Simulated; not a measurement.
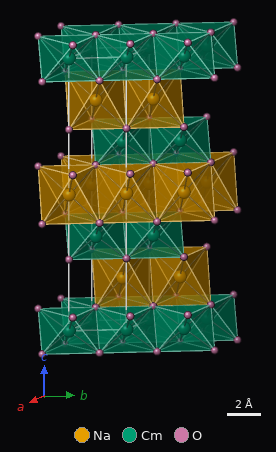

This is the input geometry for a relaxation of solid NaCmO$_{2}$ (built on the NaFeO2 type) (coarse preliminary run). The picture is a polyhedral view of the conventional cell (3 times the calculation's cell), repeated 1 × 2 × 1 with one cell outlined, seen slightly off an axis. Lengths and directions refer to the drawn axes.

Case: volume 15.576 Å^3/atom.

Level of theory: DFT PBE+U, scalar-relativistic, plane waves, PAW.

The input:
```yaml
crystal:
  lattice:
    - [1.7788921173, 1.0270438428, 5.6838071234]
    - [-1.7788921173, 1.0270438428, 5.6838071234]
    - [0.0, -2.0540876855, 5.6838071234]
  atoms:
    - { symbol: Na, position: [0.5, 0.5, 0.5] }
    - { symbol: Cm, position: [0.0, 0.0, 0.0], spin: 7.1 }
    - { symbol: O, position: [0.2614036583, 0.2614036583, 0.2614036583] }
    - { symbol: O, position: [0.7385963417, 0.7385963417, 0.7385963417] }
basis:
  ecutwfc: 420
  ecutrho_ratio: 4
kpoints:
  mp_grid: { grid: [6, 6, 6] }
hamiltonian:
  xc: pbe
  hubbard:
    sites:
      - { species: Cm, l: f, u_eff: 4.0, starting_ns: start.occupation_matrices }
    ns_hold: { iters: 6 }
scf:
  occupations: { method: gaussian, width: 0.05 }
  lower_state_search: "off"
output:
  forces: true
  stress: true
  eigenvalues: true
  populations: true
magnetization:
  spin_polarized: true
relax:
  f_tol: 0.01
  max_steps: 40
  cell: { stress_tol: 0.1, fix: [volume] }
```

Q: What does the optimiser find from here?

A: The largest moves relative to the cell, 0.011 Å, are those of O3 and O4. O4 goes along +c. Cm and Na stay in place. The drawn cell changes at constant volume: a = b 3.558 → 3.566 Å (+0.2 %), c 17.051 → 16.977 Å (−0.4 %). Some distances before and after: Na1–O3 2.613 → 2.606 Å, Cm2–O3 2.392 → 2.399 Å. The space group stays R-3m (No. 166). After 2 accepted moves (3 points after the start) the energy has fallen by 0.4 meV per atom. The largest force component goes from 0.12 to 0.0051 eV/Å. Pressure: 0.56 GPa at the start and −0.03 GPa at the end. The SCF was repeated once at an unchanged geometry on a basis and grid sized afresh for the cell, which shifted the energy by less than 0.05 meV per atom at most. The run may lie on a higher electronic state than the lowest, so the end point isn't shown to be the ground-state structure. The run took of the order of 80 core-seconds on a shared host.

Final geometry:

```xyz
4
Lattice="1.7828 1.0293 5.6589 -1.7828 1.0293 5.6589 0.0000 -2.0586 5.6589" Properties=species:S:1:pos:R:3 pbc="T T T"
Na    0.0000    0.0000    8.4884
Cm    0.0000    2.0586   11.3178
O     0.0000    0.0000    4.4270
O     0.0000    0.0000   12.5497
```
